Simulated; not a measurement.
# Current across vacuum gaps: Rh(111) / 4.75 Å vacuum / Rh(111) and others, part 2 of 2

Wanted: the decay constant and apparent barrier from a series of gaps about Rh(111) / 4.75 Å vacuum / Rh(111).

unnamed code; plane-wave DFT, LDA, PAW files; density and current solved under bias between two reservoirs (Landauer), atoms on ideal sites; PAW set soft_1.

So far, I/V at the lowest positive bias, per cell (G₀): step 2 (the sweep at 4.75 Å) 0.108; step 3 (another cell, gap 6.5 A, plane to plane) 0.00376.

## (4) Gap of 3.25 Å, plane to plane

The electrodes are moved to 3.25 Å; the physical settings stay.

The cell differs from the one that the last finished run ended in (c 68.806 → 65.556 Å).

input.yaml

```yaml
crystal:
  lattice:
    - [2.6891977995, 0.0, 0.0]
    - [-1.3445988998, 2.3289136102, 0.0]
    - [0.0, 0.0, 65.5558577926]
  atoms:
    - { symbol: Rh, position: [0.0, 0.0, 0.1067791687] }
    - { symbol: Rh, position: [0.3333333333, 0.6666666667, 0.1402730605] }
    - { symbol: Rh, position: [0.6666666667, 0.3333333333, 0.1737669524] }
    - { symbol: Rh, position: [0.0, 0.0, 0.2072608442] }
    - { symbol: Rh, position: [0.3333333333, 0.6666666667, 0.240754736] }
    - { symbol: Rh, position: [0.6666666667, 0.3333333333, 0.2742486278] }
    - { symbol: Rh, position: [0.0, 0.0, 0.3077425196] }
    - { symbol: Rh, position: [0.3333333333, 0.6666666667, 0.3412364114] }
    - { symbol: Rh, position: [0.6666666667, 0.3333333333, 0.3747303032] }
    - { symbol: Rh, position: [0.0, 0.0, 0.4082241951] }
    - { symbol: Rh, position: [0.3333333333, 0.6666666667, 0.4417180869] }
    - { symbol: Rh, position: [0.6666666667, 0.3333333333, 0.4752119787] }
    - { symbol: Rh, position: [0.3333333333, 0.6666666667, 0.5247880213] }
    - { symbol: Rh, position: [0.6666666667, 0.3333333333, 0.5582819131] }
    - { symbol: Rh, position: [0.0, 0.0, 0.5917758049] }
    - { symbol: Rh, position: [0.3333333333, 0.6666666667, 0.6252696968] }
    - { symbol: Rh, position: [0.6666666667, 0.3333333333, 0.6587635886] }
    - { symbol: Rh, position: [0.0, 0.0, 0.6922574804] }
    - { symbol: Rh, position: [0.3333333333, 0.6666666667, 0.7257513722] }
    - { symbol: Rh, position: [0.6666666667, 0.3333333333, 0.759245264] }
    - { symbol: Rh, position: [0.0, 0.0, 0.7927391558] }
    - { symbol: Rh, position: [0.3333333333, 0.6666666667, 0.8262330476] }
    - { symbol: Rh, position: [0.6666666667, 0.3333333333, 0.8597269395] }
    - { symbol: Rh, position: [0.0, 0.0, 0.8932208313] }
kpoints:
  mp_grid: { grid: [8, 8, 1] }
hamiltonian:
  xc: lda
  pseudopotentials: { kind: paw, paw: { folder: soft_1 }, xc_functional: pbe }
scf:
  occupations: { method: fermi_dirac, width: 0.1 }
  max_iter: 80
output:
  current_voltage:
    leads: [[5, 6], [17, 18]]
    bias: [0.6]
    kmesh: [18, 18]
    de: 0.036
    electrode_ends: [11, 12]
  write_potential: true
  write_density: true
  volumetric_format: npy
```

Started as:

```console
$ dft run input.yaml --threads 8 --pin off --max-ram 15360MiB --backend cpu --events-out ev --progress --plain --runs-dir out
```

Numbers of over 12 decimals in the logs are rounded to 6 here.

Output:

```text
[...]
Crystal: 24 atoms, lattice volume = 410.570 Å³
Basis set: ecut = 420 eV, 8145 PW (Γ)
Bands: 245, of which v1, the nominal top of the filled ones, is band 204 counted from 1 (203 counted from 0)
Symmetry: 12 space group operations
[...]
k-points: 10 of 64
[...]
k-point 2: bands = [... 200 lower, 15.6718, 15.6834, 15.6897, 15.8133, 15.8266, 15.8551, 15.9441, 15.9614, ... 37 higher]
  k-point 9: bands = [... 200 lower, 16.8142, 16.8235, 16.8704, 16.8926, 16.9953, 17.0014, 17.0081, 17.0172, ... 37 higher]
--- Current–voltage curve ---
[...]
electrodes : end at 31.15 and 34.40 Å
  density    : 256 bands, filled at a thermal energy of 1.000e-1 eV; current at 300 K
[...]
At 0 V the conductance is 6.6967e-5 S, 1.0693e15 S/m².
[key lines of the parts left out:]
SCF converged after 11 iterations
Free energy (F): -150684.816138 eV
Fermi energy:    16.676982 eV
```

Run time: 2.6 min. Hardware: 8 threads of Arm Neoverse V2, shared host; peak memory 5 GiB; 16 min of CPU time.

This step gave:

```yaml
free_energy: -150684.8161 eV
energy_at_zero_smearing: -150684.1783 eV
fermi_energy: 16.68 eV
conductance_at_0_v: 1.07e15 S/m²
conductance_at_0_v_per_cell: 0.8643 G₀
current_at_0p6_v: 3.46e-5 A
voltage_drop_at_0p6_v: 0.4480 V
i_v_at_the_lowest_positive_bias_per_cell: 0.7439 G₀
```

Cell area 6.263 Å². Current through one cell, I against bias:

```csv
bias (V),"current through one cell, I (μA)"
0.000,0
0.600,34.6
```

I/V at 0.6 V is 0.7439 G0 per cell, against 0.003761 at 6.5 Å.

By hand for the two widest gaps: β = ln(0.108/0.00376) / (6.5 − 4.75) Å = 1.92 Å⁻¹, and ħ²β²/8m = 0.9525 eV Å² × β² = 3.50 eV.

## (5) Cost and result by level

Times are for 8 threads of Arm Neoverse V2, shared host. The series side by side:

```csv
no.,"gap (A, plane to plane)","I/V at the lowest positive bias, per cell (G₀)",current at 0.6 V (A),time,memory (GiB)
1,3.25,0.7439,3.46e-5,2.6 min,5.0
2,4.75,0.1079,5.02e-6,2.3 min,5.7
3,6.5,0.003761,1.75e-7,2.7 min,5.5
```

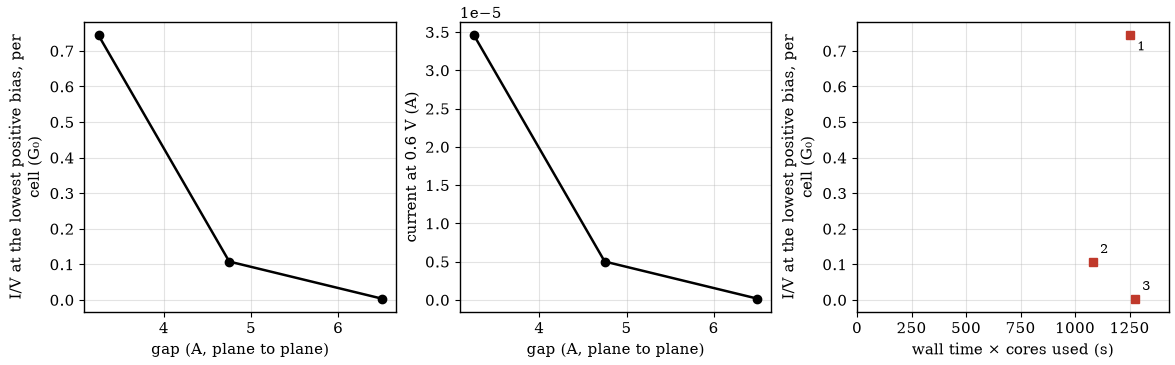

The series as plots; the last panel sets the first result against cost, with the runs numbered as in the table.

The runs together. The transmission per spin at 0 V, zone mean by energy, zero at the Fermi level:

```csv
energy (eV),3.25,4.75,6.5
-0.288,0.812,0.115,0.00921
-0.252,0.802,0.113,0.0186
-0.216,0.789,0.110,0.0180
-0.180,0.787,0.111,0.0129
-0.144,0.768,0.119,0.00837
-0.108,0.802,0.139,0.00664
-0.072,0.823,0.128,0.00481
-0.036,0.848,0.112,0.00381
0.000,0.878,0.121,0.00351
0.036,0.867,0.130,0.00341
0.072,0.873,0.137,0.00349
0.108,0.877,0.121,0.00321
0.144,0.873,0.116,0.00315
0.180,0.891,0.138,0.00344
0.216,0.872,0.112,0.00314
0.252,0.847,0.110,0.00317
0.288,0.828,0.108,0.00321
```

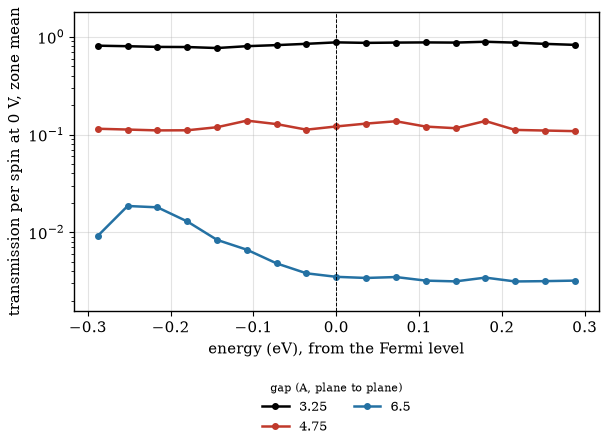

Transmission per spin at 0 V, zone mean, plotted against energy.

## (6) Summary of results

| Quantity | Value |
| --- | --- |
| I/V at 0.6 V, gap 3.25 Å | 0.7439 G0 per cell |
| I/V at 0.6 V, gap 4.75 Å | 0.1079 G0 per cell |
| I/V at 0.6 V, gap 6.5 Å | 0.003761 G0 per cell |
| decay constant β over all gaps | 1.63 Å⁻¹ |
| decay constant β between the two widest gaps | 1.92 Å⁻¹ |
| apparent barrier ħ²β²/8m from the widest gaps | 3.50 eV |

Between the two widest gaps the current (at 0.6 V) falls by a factor of 6.8 per ångström (β = 1.9 Å⁻¹), an apparent barrier of 3.5 eV. The gaps are counted from plane to plane of nuclei. Over all gaps β is 1.6 Å⁻¹, lower, since the current saturates towards contact (0.74 G0 per cell at 3.25 Å). An apparent barrier under the work function is expected while the two surface potentials overlap. At 0.6 V the share of the bias that falls between the cuts in the two leads rises from 75 % at 3.25 Å to 99.7 % at 6.5 Å. On every other k-point the current at 6.5 Å differs by up to 24 % (at 0.6 V), so the mesh isn't converged.

[Logs are printed without paths, hosts, clocks, repeated set-up lines and the standing remarks that a program may print on its own settings, such as how far it seeks lower states.]

[Hosts, paths, dates, database ids (printed as entryN), source tags and the programs' standing remarks are cut or masked in the printed files.]
